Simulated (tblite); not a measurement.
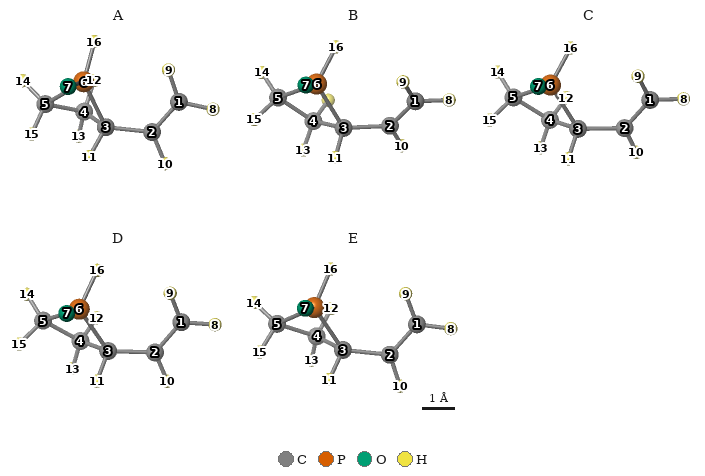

5 geometries from one relaxation of C$_{5}$H$_{9}$OP, in shuffled order. The picture is a ball-and-stick view, seen from a free direction.

These are results of GFN2-xTB geometry optimisation, gas phase (tblite 0.8.0), not measurements. 

**Order the frames from highest to lowest energy.**

A, E, D, C, B. They are steps 0, 13, 29, 55, 79, at +1.343 eV, +0.154 eV, +0.048 eV, +0.017 eV relative to the last. The energy falls by 1.343 eV in 79 geometry steps. The atom that moves furthest after the best rigid fit is H10 (0.93 Å). By element the largest moves are H 0.93 Å, C 0.35 Å, O 0.13 Å, P 0.12 Å. Some distances before and after: C3–P6 1.782 → 1.851 Å, P6–O7 1.499 → 1.463 Å, C2–H10 1.114 → 1.083 Å, C5–P6 1.822 → 1.848 Å. Among the angles between lasting bonds that change: C3–P6–H16 120.2° → 105.9°, C5–P6–O7 110.2° → 123.0°, C3–C4–C5 85.2° → 97.2°. Groups turn about C2–C3 by about 40°, C3–C4 by about 25°.

Run time: the GFN2-xTB geometry optimisation behind this (16 atoms in its input) took 0.46 s of wall time on one thread of Arm Neoverse V1, with a peak memory of 0.18 GiB. The host was shared with other jobs.
